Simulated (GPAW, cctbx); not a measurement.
# Where the spherical-atom model fails for SnO₂

SnO₂ (space group P4₂/mnm, No. 136), a = 4.815 Å and c = 3.230 Å. X-ray intensities were simulated from a density by PBE in GPAW (a 550 eV cutoff and 4 × 4 × 6 k-points), with known thermal motion and noise (60,000 counts for the strongest reflection, and 0.5 % on top), and then refined in cctbx with spherical atoms, as is usual. The goodness of fit tells how far the misfit exceeds the noise, for three ranges of the data; d is the spacing of the reflecting planes.

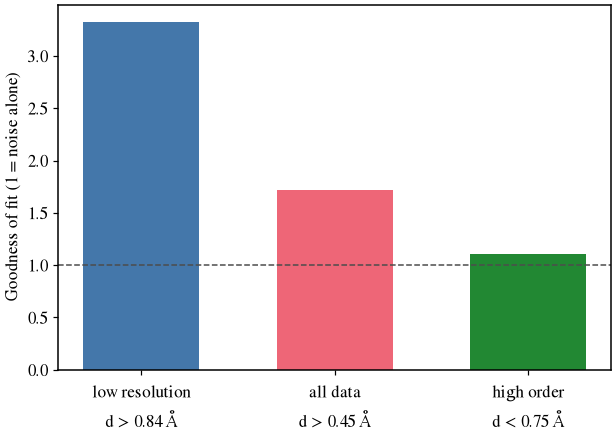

With the low-resolution data alone the goodness of fit is 3.3, with the high-order data 1.1. Electrons moved by bonding scatter mostly to low angles, and spherical atoms can't follow them there. In all three fits the displacement parameters stay within 5 % or three standard uncertainties of the true ones.

Run times and hardware (SnO2), on shared hosts:

| program | run | level | atoms | k-mesh | cutoff | hardware | runs | wall time |
| --- | --- | --- | --- | --- | --- | --- | --- | --- |
| GPAW | SCF and density | PBE | 6 | 6×4×4 | 550 eV | 4 MPI ranks of Arm Neoverse V2 | 1 | 12 s |
| cctbx | simulated reflections | – | – | – | – | 1 thread of Arm Neoverse V2 | 1 | 0.25 s |
| cctbx | refinement | – | – | – | – | 1 thread of Arm Neoverse V2 | 3 | 0.34 to 0.35 s each |

Each time is that of one step. Some steps read the files of earlier runs, which need not all be listed here.
